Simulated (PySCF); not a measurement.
## NMR shielding calculation of C7H4ClN

The run: NMR shielding calculation of C7H4ClN. Method and program: GIAO PBE0/pcSseg-1 NMR shielding, non-relativistic, gas phase (PySCF 2.14.0).

The geometry comes from this level: GFN2-xTB. Figures and captions count atoms from 1; the log counts them from 0 in places.

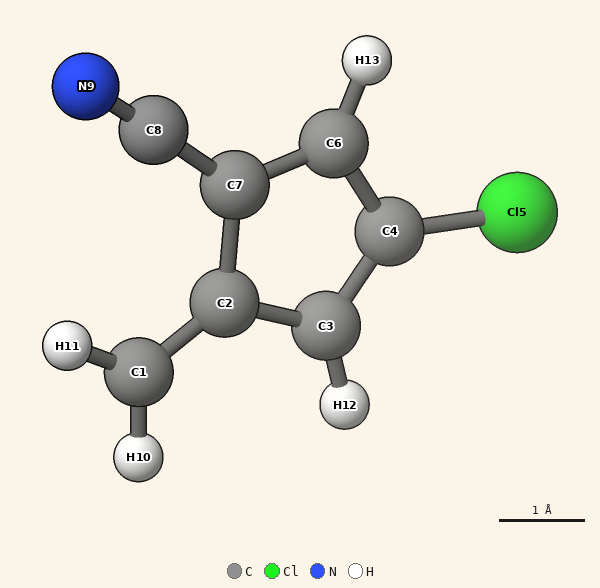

**Figure 1.** The structure (ball-and-stick view, seen at a tilt; atoms are numbered from 1 in the order of the input).

Key numbers

```tsv
quantity	value
outcome	converged
total energy	−783.442723 hartree
HOMO	−7.17 eV
LUMO	−3.10 eV
dipole moment	3.50 D
isotropic shielding, C	32.0 to 73.3 ppm
isotropic shielding, Cl	744.2 ppm
isotropic shielding, N	−60.3 ppm
isotropic shielding, H	24.7 to 25.3 ppm
hardware	1 CPU thread, shared host
wall time	41 s
peak memory	0.87 GiB
```

Settings chosen away from the usual ones: PBE0/pcSseg-1.

The input
```
{"job": {"kind": "nmr", "xc": "PBE0", "basis": "pcSseg-1", "pop": false}, "charge": 0, "multiplicity": 1}
C     -1.875480    -0.716395     0.194001
C     -0.574947    -0.418989     0.120864
C      0.556254    -1.285476     0.403253
C      1.686507    -0.571762     0.197900
Cl     3.295578    -1.108759     0.385148
C      1.356593     0.775122    -0.222058
C      0.004675     0.880739    -0.272060
C     -0.758472     1.997950    -0.627298
N     -1.405712     2.901588    -0.915314
H     -2.209025    -1.697031     0.490303
H     -2.632863     0.013362    -0.041007
H      0.473896    -2.307109     0.717149
H      2.078608     1.537246    -0.448610
```

The first line tells a small driver script what to run in PySCF; the rest is the geometry in Å.

Command:
```bash
OMP_NUM_THREADS=1 python <driver script> task.json out
```

Log
```
coarse grid: 12768 points
cycle   1  E = -783.3380982247  dE =  1.691e+00  |g| = 4.503e-01  |ddm| = 4.062e+00
cycle   2  E = -783.2011350102  dE =  1.370e-01  |g| = 9.080e-01  |ddm| = 1.548e+00
cycle   3  E = -783.3867109205  dE = -1.856e-01  |g| = 1.251e-01  |ddm| = 1.027e+00
cycle   4  E = -783.3899208634  dE = -3.210e-03  |g| = 5.348e-02  |ddm| = 1.555e-01
cycle   5  E = -783.3905408115  dE = -6.199e-04  |g| = 2.013e-02  |ddm| = 6.418e-02
cycle   6  E = -783.3906377767  dE = -9.697e-05  |g| = 3.787e-03  |ddm| = 2.075e-02
cycle   7  E = -783.3906410636  dE = -3.287e-06  |g| = 1.325e-03  |ddm| = 5.320e-03
final grid: 122688 points
cycle   8  E = -783.4427151341  dE = -3.321e-05  |g| = 5.775e-03  |ddm| = 4.598e-02
cycle   9  E = -783.4427154582  dE = -3.242e-07  |g| = 5.409e-03  |ddm| = 1.275e-02
cycle  10  E = -783.4427230127  dE = -7.554e-06  |g| = 1.091e-03  |ddm| = 6.630e-03
cycle  11  E = -783.4427232548  dE = -2.422e-07  |g| = 4.935e-04  |ddm| = 1.504e-03
cycle  12  E = -783.4427233129  dE = -5.806e-08  |g| = 9.438e-05  |ddm| = 5.181e-04
cycle  13  E = -783.4427233146  dE = -1.728e-09  |g| = 3.500e-05  |ddm| = 1.052e-04
cycle  14  E = -783.4427233149  dE = -2.342e-10  |g| = 1.449e-05  |ddm| = 4.353e-05
```

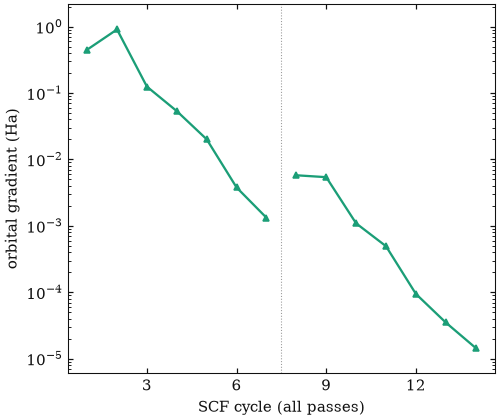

**Figure 2.** Convergence of the self-consistent field: orbital gradient against the SCF cycle. The dotted line marks the change from a coarse to the final integration grid. The first 7 cycles use a coarse grid, the final grid takes over at cycle 8, and the field converges after 14 cycles in all.

```
converged SCF energy = -783.4427233149

GIAO shielding tensors (ppm)
atom      isotropic    diamagn.    paramagn.     s11        s22        s33       span
  0 C       48.125     251.984    -203.859    -46.764     23.891    167.247    214.011
  1 C       32.008     256.008    -224.000    -69.882     26.368    139.536    209.419
  2 C       56.019     246.559    -190.540    -36.636     66.703    137.990    174.626
  3 C       36.796     255.973    -219.177    -50.556     54.681    106.263    156.819
  4 Cl     744.171    1144.839    -400.669    542.106    745.714    944.692    402.585
  5 C       34.142     244.731    -210.590    -66.737     40.074    129.088    195.825
  6 C       73.262     255.782    -182.520    -18.310     92.434    145.661    163.970
  7 C       67.891     257.909    -190.018    -47.165    -41.982    292.820    339.984
  8 N      -60.278     341.884    -402.162   -228.248   -173.930    221.344    449.592
  9 H       25.189      28.840      -3.652     22.927     23.868     28.771      5.843
 10 H       24.922      29.810      -4.888     22.513     23.345     28.908      6.395
 11 H       25.251      31.232      -5.981     23.036     24.204     28.513      5.478
 12 H       24.670      30.497      -5.827     22.821     22.833     28.355      5.534
```

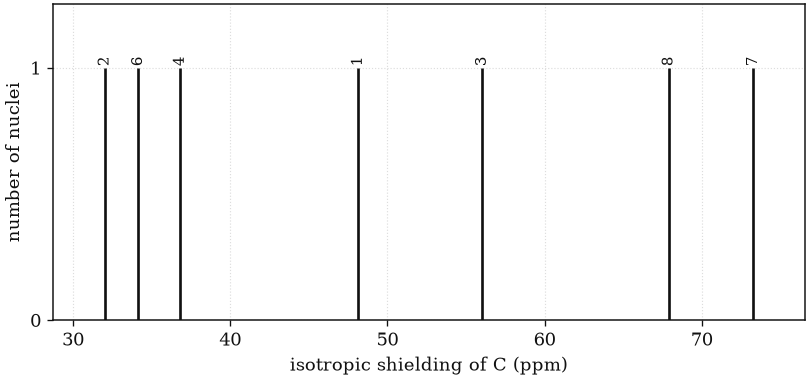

**Figure 3.** Isotropic shieldings of the carbon nuclei in this fixed geometry, labelled by atom number; shielding grows to the right, so chemical shift grows to the left. The least shielded is C2 (32.0 ppm), the most shielded C7 (73.3 ppm).

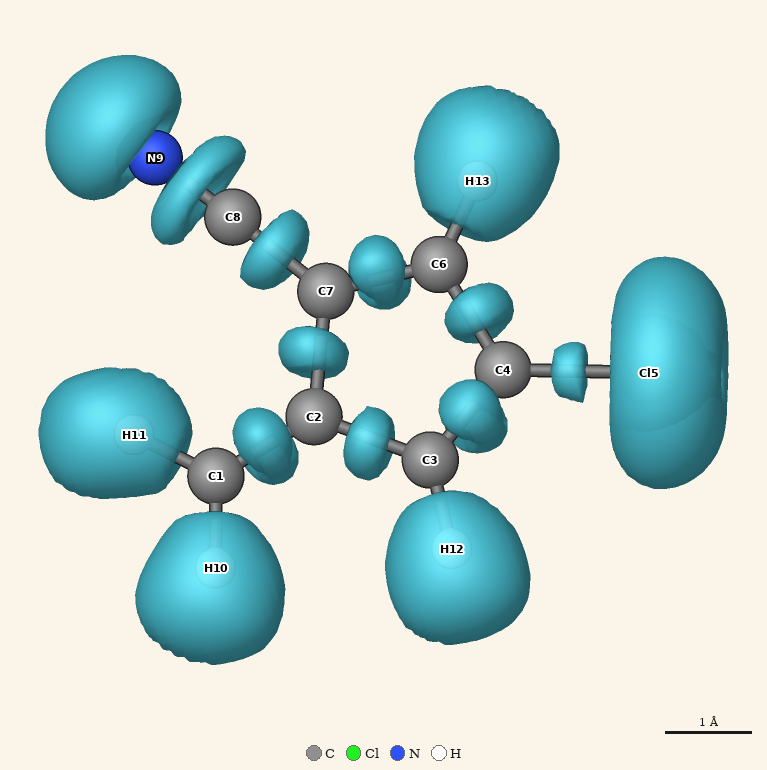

**Figure 4.** Isosurface of the ELF at 0.8 (cyan), seen face on. Core shells and regions of very low density are left out. Profiles from the grid: C–N (1.15 Å): the ELF peaks at about 0.85 between the atoms (a double or triple bond). C–C (1.34 Å): the ELF peaks at about 0.95 between the atoms; a double or triple bond.

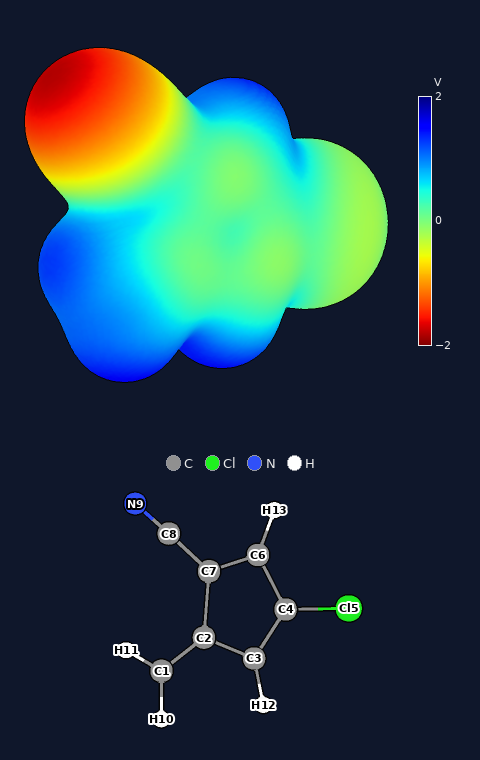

**Figure 5.** The molecular electrostatic potential painted on the density surface at 0.002 e/bohr³, seen at a tilt; the colour scale runs from red (negative) to blue (positive). The bare structure is drawn below in the same view. Its dipole moment is 3.50 D.

Hardware used: one thread of Intel Xeon at 2.7 GHz. The machine was shared with other jobs.
